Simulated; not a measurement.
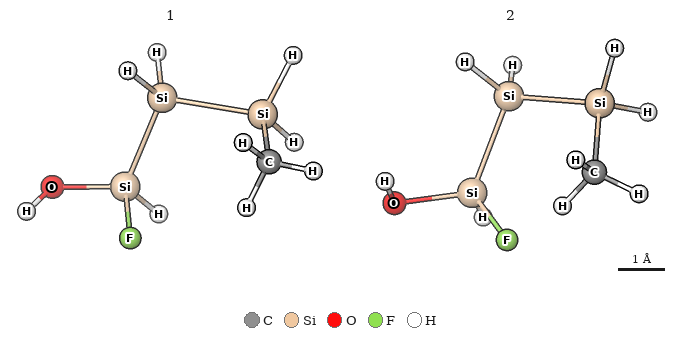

Two geometries of CH₉FOSi₃, drawn at one scale. One is the start of a relaxation, the other its converged end. Style: ball-and-stick. Shown at a tilt.

All numbers below come from RKS PBE-D4/STO-3G. Set-up: no spin polarisation; force threshold 0.02 eV/Å; at most 40 steps.

Question: Which one is relaxed?

Answer: Structure 2 is the relaxed one. The run prepares the start of a later molecular dynamics calculation, from a guessed geometry. The largest move after the best rigid fit is that of an H atom, 1.22 Å. Largest moves by element: H 1.22 Å, F 0.81 Å, O 0.74 Å, C 0.44 Å, Si 0.36 Å. Among the contacts that change: O–Si 1.636 → 1.730 Å, C–Si 1.817 → 1.887 Å, H–Si 1.526 → 1.458 Å, Si–Si 2.224 → 2.285 Å. Bond angles that change, for instance: Si–O–H 115.6° → 103.7°, O–Si–H 108.7° → 102.9°, Si–Si–H 113.9° → 108.6°. Among other motions, groups turn about O–Si by about 65°, Si–Si by about 35°, Si–Si by about 30°. The energy falls by 20.5 kcal/mol in 22 accepted moves (23 points after the start). The largest force component goes from 3.3 to 0.019 eV/Å. The line search rejected the trial step at point 14 of the run, counted from 0.

Limits of the set-up: STO-3G is a minimal basis, so the numbers are rough.

The PBE-D4/STO-3G relaxation behind this (15 atoms in its input) took 59 s of wall time on one thread of Intel Xeon Platinum 8488C (Sapphire Rapids), with a peak memory of 0.16 GiB. Launch command: `dft run input.yaml --threads 1 --pin off --max-ram 2048MiB --backend cpu --events-out ev --progress --plain --runs-dir out`. The host was shared, so the time is rough. The program was a development build.
